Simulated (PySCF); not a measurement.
# CH6MgOSi (SMILES [CH3][Mg][O][SiH3]) at MP2/def2-SVP

Aim: the vertical ionisation energy of CH6MgOSi at MP2/def2-SVP, from 2 runs. The job is set up through a Python script.

The results are computed with PySCF 2.14.0.

## Step 1: The structure to begin with

CH6MgOSi: 10 atoms, total charge 0, spin state singlet. As SMILES, `[CH3][Mg][O][SiH3]`. The shape is that of a PBE0-D4/def2-TZVP optimisation.

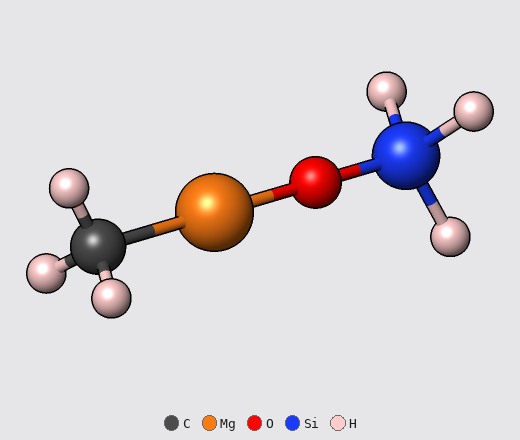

The structure, seen from a chosen angle (carbon dark grey, magnesium orange, oxygen red, silicon blue, hydrogen pink).

## Step 2: The energy at MP2/def2-SVP

calc.py reads:

```python
# [CH3][Mg][O][SiH3]
from pyscf import gto, mp

system = gto.Mole()
system.atom = '''
C     -1.033302     4.596381    -2.503509
Mg    -0.266640     1.227755    -0.673120
O      0.403079    -1.701320     0.918785
Si     0.997586    -4.321615     2.344961
H      0.071054     4.782897    -4.241112
H     -0.586949     6.225136    -1.311470
H     -3.028853     4.740378    -3.022617
H      3.758476    -4.627561     2.844794
H     -0.327679    -4.472982     4.832408
H      0.170453    -6.545633     0.816929
'''
system.max_memory = 1860
system.basis = 'def2-svp'
system.unit = 'bohr'
system.verbose = 3
system.build()

mf = system.RHF()
mf.conv_tol = 1e-10
mf.kernel()
if not mf.converged:
    mf = mf.newton().run(mf.mo_coeff, mf.mo_occ)

pt = mp.MP2(mf, frozen=8).run()
e_tot = pt.e_tot
print('E = %.10f Eh' % e_tot)
```

Run with:

```console
$ OMP_NUM_THREADS=1 python calc.py
```

What it wrote:

```text
converged SCF energy = -604.596811497228
E(RMP2) = -605.071032150378  E_corr = -0.474220653150291
E(SCS-RMP2) = -605.074887975431  E_corr = -0.478076478203734
E = -605.0710321504 Eh
```

It took 2.3 s on 1 thread of Arm Neoverse V1, shared host; peak memory 0.27 GiB.

## Step 3: The doublet cation

calc.py reads:

```python
from pyscf import gto, mp

mol = gto.Mole()
mol.atom = '''
C   -0.546800   2.432300  -1.324800
Mg  -0.141100   0.649700  -0.356200
O    0.213300  -0.900300   0.486200
Si   0.527900  -2.286900   1.240900
H    0.037600   2.531000  -2.244300
H   -0.310600   3.294200  -0.694000
H   -1.602800   2.508500  -1.599500
H    1.988900  -2.448800   1.505400
H   -0.173400  -2.367000   2.557200
H    0.090200  -3.463800   0.432300
'''
mol.basis = 'def2-svp'
mol.verbose = 4
mol.spin = 1
mol.charge = 1
mol.max_memory = 1860
mol.build()

mf = mol.UHF()
mf.conv_tol = 1e-10
mf.kernel()
if not mf.converged:
    mf = mf.newton().run(mf.mo_coeff, mf.mo_occ)

pt = mp.MP2(mf, frozen=8).run()
e_final = pt.e_tot
print('E(%s) = %.9f' % ('MP2', e_final))
```

Run with:

```console
$ OMP_NUM_THREADS=1 python calc.py
```

What it wrote:

```text
PySCF version 2.14.0

[INPUT] num. atoms = 10
[INPUT] num. electrons = 45
[INPUT] charge = 1
[INPUT] spin (= nelec alpha-beta = 2S) = 1
[INPUT] symmetry False subgroup None
[INPUT] Mole.unit = angstrom
[INPUT] Symbol           X                Y                Z      unit          X                Y                Z       unit  Magmom
[INPUT]  1 C     -0.546800000000   2.432300000000  -1.324800000000 AA   -1.033302244912   4.596380852780  -2.503509169824 Bohr   0.0
[INPUT]  2 Mg    -0.141100000000   0.649700000000  -0.356200000000 AA   -0.266640356176   1.227755063130  -0.673120445570 Bohr   0.0
[INPUT]  3 O      0.213300000000  -0.900300000000   0.486200000000 AA    0.403078582370  -1.701320429946   0.918784841764 Bohr   0.0
[INPUT]  4 Si     0.527900000000  -2.286900000000   1.240900000000 AA    0.997586421158  -4.321614674268   2.344961147973 Bohr   0.0
[INPUT]  5 H      0.037600000000   2.531000000000  -2.244300000000 AA    0.071053702284   4.782896821274  -4.241112341361 Bohr   0.0
[INPUT]  6 H     -0.310600000000   3.294200000000  -0.694000000000 AA   -0.586948934290   6.225135799542  -1.311469930448 Bohr   0.0
[INPUT]  7 H     -1.602800000000   2.508500000000  -1.599500000000 AA   -3.028853032453   4.740377983471  -3.022616936242 Bohr   0.0
[INPUT]  8 H      1.988900000000  -2.448800000000   1.505400000000 AA    3.758476289147  -4.627561333835   2.844793707920 Bohr   0.0
[INPUT]  9 H     -0.173400000000  -2.367000000000   2.557200000000 AA   -0.327678510000  -4.472981736846   4.832407645738 Bohr   0.0
[INPUT] 10 H      0.090200000000  -3.463800000000   0.432300000000 AA    0.170453296436  -6.545633350268   0.816928603649 Bohr   0.0

nuclear repulsion = 174.869774612174
number of shells = 46
number of NR pGTOs = 162
number of NR cGTOs = 94
basis = def2-svp
ecp = {}

******** <class 'pyscf.scf.uhf.UHF'> ********
method = UHF
initial guess = minao
damping factor = 0
level_shift factor = 0
DIIS = <class 'pyscf.scf.diis.CDIIS'>
diis_start_cycle = 1
diis_space = 8
diis_damp = 0
SCF conv_tol = 1e-10
SCF conv_tol_grad = None
SCF max_cycles = 50
direct_scf = True
direct_scf_tol = 1e-13
number electrons alpha = 23  beta = 22
Set gradient conv threshold to 1e-05
init E= -604.40890165461
[... the frontier-level lines of each cycle are left out ...]

cycle= 1 E= -604.105915634042  delta_E= 0.303  |g|= 0.515  |ddm|= 2.08
cycle= 2 E= -604.21773595448  delta_E= -0.112  |g|= 0.353  |ddm|= 0.647
cycle= 3 E= -604.269960201787  delta_E= -0.0522  |g|= 0.064  |ddm|= 0.263
cycle= 4 E= -604.273704219451  delta_E= -0.00374  |g|= 0.0213  |ddm|= 0.0942
cycle= 5 E= -604.274290911127  delta_E= -0.000587  |g|= 0.00912  |ddm|= 0.0329
cycle= 6 E= -604.274467238162  delta_E= -0.000176  |g|= 0.00322  |ddm|= 0.024
cycle= 7 E= -604.274488080297  delta_E= -2.08e-05  |g|= 0.00121  |ddm|= 0.00834
cycle= 8 E= -604.274491094319  delta_E= -3.01e-06  |g|= 0.000468  |ddm|= 0.00297
cycle= 9 E= -604.274491543875  delta_E= -4.5e-07  |g|= 0.000133  |ddm|= 0.00131
cycle= 10 E= -604.274491576944  delta_E= -3.31e-08  |g|= 4.16e-05  |ddm|= 0.000352
cycle= 11 E= -604.274491580062  delta_E= -3.12e-09  |g|= 1.81e-05  |ddm|= 8.94e-05
cycle= 12 E= -604.274491580623  delta_E= -5.61e-10  |g|= 7.72e-06  |ddm|= 3.7e-05
cycle= 13 E= -604.274491580735  delta_E= -1.12e-10  |g|= 4.47e-06  |ddm|= 1.55e-05
cycle= 14 E= -604.274491580777  delta_E= -4.16e-11  |g|= 1.56e-06  |ddm|= 1.22e-05
Extra cycle  E= -604.27449158078  delta_E= -2.96e-12  |g|= 1.01e-06  |ddm|= 2.39e-06
converged SCF energy = -604.27449158078  <S^2> = 0.75533239  2S+1 = 2.0053253

******** <class 'pyscf.mp.ump2.UMP2'> ********
nocc = (np.int64(15), np.int64(14)), nmo = (86, 86)
frozen orbitals 8
E(UMP2) = -604.713552950885  E_corr = -0.439061370105609
E(SCS-UMP2) = -604.718487532219  E_corr = -0.44399595143943
E_corr(same-spin) = -0.095628106946885
E_corr(oppo-spin) = -0.343433263158724
E(MP2) = -604.713552951
```

Wall time 4.2 s (1 thread of Arm Neoverse V1, shared host); peak memory 0.28 GiB.

## Step 4: Outcome

Level: MP2/def2-SVP, 8 core orbitals frozen.

| quantity | value |
| --- | --- |
| singlet CH6MgOSi: total energy | -605.07103 Eh |
| singlet CH6MgOSi: dipole moment (Hartree–Fock density) | 1.80 D |
| singlet CH6MgOSi: HOMO energy (Hartree–Fock orbitals) | -10.33 eV |
| singlet CH6MgOSi: LUMO energy (Hartree–Fock orbitals) | 1.11 eV |
| singlet CH6MgOSi: HOMO–LUMO gap (Hartree–Fock orbitals) | 11.44 eV |
| singlet CH6MgOSi: correlation energy (8 core orbitals frozen) | -474.2 mEh |
| doublet cation: total energy | -604.71355 Eh |
| doublet cation: HOMO energy (Hartree–Fock orbitals) (highest over α and β) | -14.62 eV |
| doublet cation: LUMO energy (Hartree–Fock orbitals) (lowest over α and β) | -7.66 eV |
| doublet cation: correlation energy (8 core orbitals frozen) | -439.1 mEh |
| doublet cation: ⟨S²⟩ of the reference determinant | 0.755 |
| vertical ionisation energy (to the doublet cation) | 9.728 eV |

**Reading.** The vertical ionisation energy comes to 9.73 eV (224 kcal/mol). Mulliken charges (singlet CH6MgOSi) of the mean-field density run from -1.00 on O3 to +1.09 on Mg2.
